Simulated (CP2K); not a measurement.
# PM6 run of B2H4F2 (SMILES [BH2-]1[F+][BH2-][F+]1)

Aim: the vertical singlet–triplet gap of B2H4F2 at PM6, from 2 runs. 

The calculation is run with CP2K 2026.2.

5 further runs of the same task are left out: 1 that didn't finish, 4 set aside as unsound or not needed.

### Step 1. The molecule

B2H4F2: 8 atoms, total charge 0, spin state singlet. As SMILES, `[BH2-]1[F+][BH2-][F+]1`. Geometry: relaxed at PBE0-D4/def2-TZVP.

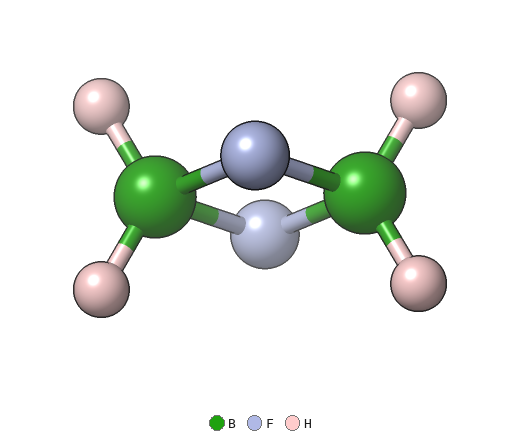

The structure, seen from a chosen angle (boron green, fluorine light blue, hydrogen pink).

### Step 2. A single-point energy at PM6

The input, qs.inp:

```
&GLOBAL
   PROJECT qs
   RUN_TYPE ENERGY
   PRINT_LEVEL MEDIUM
&END GLOBAL

&FORCE_EVAL
   METHOD QS
   &DFT
      # Quickstep
      &QS
         METHOD PM6
         EPS_DEFAULT 1.0E-10
         &SE
            &COULOMB
               CUTOFF [angstrom] 50
               RC_RANGE [angstrom] 0
            &END COULOMB
            &EXCHANGE
               CUTOFF [angstrom] 50
               RC_RANGE [angstrom] 0
            &END EXCHANGE
         &END SE
      &END QS
      &POISSON
         PERIODIC NONE
         POISSON_SOLVER ANALYTIC
      &END POISSON
      # self-consistent field
      &SCF
         SCF_GUESS ATOMIC
         EPS_SCF 1.0E-06
         MAX_SCF 150
         &DIAGONALIZATION
            ALGORITHM STANDARD
         &END DIAGONALIZATION
         &MIXING
            METHOD DIRECT_P_MIXING
            ALPHA 0.4
         &END MIXING
      &END SCF
      # extra output
      &PRINT
         &MOMENTS
            PERIODIC F
            REFERENCE COM
            MAX_MOMENT 1
         &END MOMENTS
         &MO ON
            ENERGIES T
            OCCUPATION_NUMBERS T
            NDIGITS 6
            &EACH
               QS_SCF 0
            &END EACH
            ADD_LAST NUMERIC
         &END MO
         &HIRSHFELD OFF
         &END HIRSHFELD
      &END PRINT
   &END DFT
   # structure
   &SUBSYS
      &CELL
         ABC 14.9 15.1 14.4
         PERIODIC NONE
      &END CELL
      &COORD
         UNIT bohr
         B     -0.9221863     1.7901376    -0.5552015
         F      1.2043225     1.0128932     1.2672503
         B      0.9221863    -1.7899486     0.5553905
         F     -1.2033776    -1.0127042    -1.2681952
         H     -0.0680301     2.9428705    -2.2871355
         H     -2.7215836     2.4725177     0.6084918
         H      2.7215836    -2.4738405    -0.6077359
         H      0.0668963    -2.9419256     2.2871355
      &END COORD
      &TOPOLOGY
         &CENTER_COORDINATES
         &END CENTER_COORDINATES
      &END TOPOLOGY
   &END SUBSYS
&END FORCE_EVAL
```

Started as:

```bash
$ OMP_NUM_THREADS=1 cp2k.psmp -i qs.inp > qs.out 2>&1
```

Log:

```text
CP2K| version string:                                       CP2K version 2026.2
[...]
 GLOBAL| Method name                                                        CP2K
[...]
 GLOBAL| Run type                                                         ENERGY
[...]
                             - Atoms:                                          8
[...]
                             - Spherical basis functions:                     20
[...]
 Number of electrons:                                                         24
[...]
     1 P_Mix/Diag. 0.40E+00    0.0     0.65272583       -36.5048408961 -3.65E+01
[...]
    16 DIIS/Diag.  0.48E-07    0.0     0.00000009       -40.7678419105 -1.08E-11
  *** SCF run converged in    16 steps ***
  Core-core repulsion energy [eV]:                           1430.78090997122376
  Core Hamiltonian energy [eV]:                             -1827.31865811428406
  Two-electron integral energy [eV]:                        -1425.62329417638557
  Electronic energy [eV]:                                   -2540.13030520247685
  Total energy [eV]:                                        -1109.34939523125308
  Atomic reference energy [eV]:                              1102.82110620676690
  Heat of formation [kcal/mol]:                              -150.54593323735304
[...]
 SE_DIPOLE| Moment [Debye]          0.00021642      -0.00061040      -0.00062265
 SE_DIPOLE| Derivative [a.u.]       0.00000000       0.00000000       0.00000000
 ENERGY| Total FORCE_EVAL ( QS ) energy [hartree]            -40.767841910545357
[...]
```

Run time: 0.26 s. Hardware: 1 thread of Arm Neoverse V1, shared host.

### Step 3. The triplet at the same level

The input, gas.inp:

```
&FORCE_EVAL
 METHOD Quickstep
 &DFT
  MULTIPLICITY 3
  UNRESTRICTED_KOHN_SHAM T
  &QS
   METHOD PM6
   EPS_DEFAULT 1.0E-10
   &SE
    &COULOMB
     CUTOFF [angstrom] 50
     RC_RANGE [angstrom] 0
    &END COULOMB
    &EXCHANGE
     CUTOFF [angstrom] 50
     RC_RANGE [angstrom] 0
    &END EXCHANGE
   &END SE
  &END QS
  &POISSON
   PERIODIC NONE
   POISSON_SOLVER ANALYTIC
  &END POISSON
  &SCF
   SCF_GUESS ATOMIC
   EPS_SCF 1.0E-06
   MAX_SCF 150
   &DIAGONALIZATION
    ALGORITHM STANDARD
   &END DIAGONALIZATION
   &MIXING
    METHOD DIRECT_P_MIXING
    ALPHA 0.4
   &END MIXING
  &END SCF
  &PRINT
   &MOMENTS
    PERIODIC F
    REFERENCE COM
    MAX_MOMENT 1
   &END MOMENTS
   &MO ON
    ENERGIES T
    OCCUPATION_NUMBERS T
    NDIGITS 6
    &EACH
     QS_SCF 0
    &END EACH
    ADD_LAST NUMERIC
   &END MO
   &HIRSHFELD OFF
   &END HIRSHFELD
  &END PRINT
 &END DFT
 &SUBSYS
  &CELL
   ABC 14.9 15.1 14.4
   PERIODIC NONE
  &END CELL
  &COORD
   UNIT bohr
   B     -0.9221863     1.7901376    -0.5552015
   F      1.2043225     1.0128932     1.2672503
   B      0.9221863    -1.7899486     0.5553905
   F     -1.2033776    -1.0127042    -1.2681952
   H     -0.0680301     2.9428705    -2.2871355
   H     -2.7215836     2.4725177     0.6084918
   H      2.7215836    -2.4738405    -0.6077359
   H      0.0668963    -2.9419256     2.2871355
  &END COORD
  &TOPOLOGY
   &CENTER_COORDINATES
   &END CENTER_COORDINATES
  &END TOPOLOGY
 &END SUBSYS
&END FORCE_EVAL

&GLOBAL
 PROJECT gas
 RUN_TYPE ENERGY
 PRINT_LEVEL MEDIUM
&END GLOBAL
```

Started as:

```bash
$ OMP_NUM_THREADS=1 cp2k.psmp gas.inp > gas.out
```

Log:

```text
CP2K| version string:                                       CP2K version 2026.2
[...]
 GLOBAL| Method name                                                        CP2K
[...]
 GLOBAL| Run type                                                         ENERGY
[...]
                             - Atoms:                                          8
[...]
                             - Spherical basis functions:                     20
[...]
 Number of electrons:                                                         13
[...]
     1 P_Mix/Diag. 0.40E+00    0.0     0.34135076       -36.5048408961 -3.65E+01
[...]
    24 DIIS/Diag.  0.40E-05    0.0     0.00000046       -40.5317593122  2.72E-09
  *** SCF run converged in    24 steps ***
  Core-core repulsion energy [eV]:                           1430.78090997122376
  Core Hamiltonian energy [eV]:                             -1835.01457433701762
  Two-electron integral energy [eV]:                        -1397.38319332177775
  Electronic energy [eV]:                                   -2533.70617099790661
  Total energy [eV]:                                        -1102.92526102668262
  Atomic reference energy [eV]:                              1102.82110620676690
  Heat of formation [kcal/mol]:                                -2.40186739689244
[...]
 SE_DIPOLE| Moment [Debye]         -0.00160185       0.00116274      -0.00149292
 SE_DIPOLE| Derivative [a.u.]       0.00000000       0.00000000       0.00000000
 ENERGY| Total FORCE_EVAL ( QS ) energy [hartree]            -40.531759312231543
[...]
```

Run time: 0.3 s. Hardware: 1 thread of Arm Neoverse V1, shared host.

### Step 4. Results

Level: PM6.

```
                                        quantity            value
                           singlet: total energy     -40.76784 Eh
                          singlet: dipole moment           0.00 D
                            singlet: HOMO energy        -11.51 eV
                      singlet: heat of formation  -150.5 kcal/mol
                           triplet: total energy     -40.53176 Eh
                          triplet: dipole moment           0.00 D
     triplet: HOMO energy (highest over α and β)         -5.47 eV
                      triplet: heat of formation    -2.4 kcal/mol
vertical energy of the triplet above the singlet         6.424 eV
```

At this shape the triplet lies 6.42 eV (620 kJ/mol) above the singlet.
